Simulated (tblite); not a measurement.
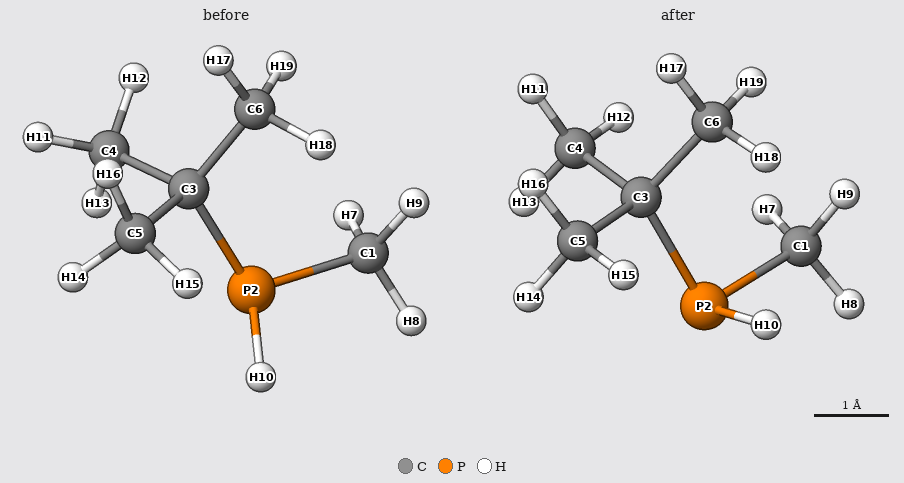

The structure of C5H13P before (left) and after (right) a relaxation, at one scale.

A ball-and-stick model, seen from a free direction.

Computed with GFN2-xTB geometry optimisation, gas phase (tblite). 

### What changed between the two?

The atom that moves furthest after the best rigid fit is H10 (1.09 Å). Largest moves by element: H 1.09 Å, C 0.30 Å, P 0.24 Å. Some distances before and after: P2–C3 1.841 → 1.892 Å, P2–H10 1.436 → 1.404 Å, C1–H7 1.117 → 1.089 Å, C3–C6 1.499 → 1.527 Å. Bond angles that change, for instance: C3–P2–H10 113.0° → 94.4°, C1–P2–H10 113.1° → 95.0°, C1–P2–C3 113.9° → 102.5°. Among other motions, groups turn about C3–C4 by about 40°. Over 117 geometry steps the energy falls by 31.5 kcal/mol.

Time and hardware: the GFN2-xTB geometry optimisation behind this (19 atoms in its input) took 1.1 s on one thread of Arm Neoverse N1, with a peak memory of 0.18 GiB. The host was shared with other jobs.
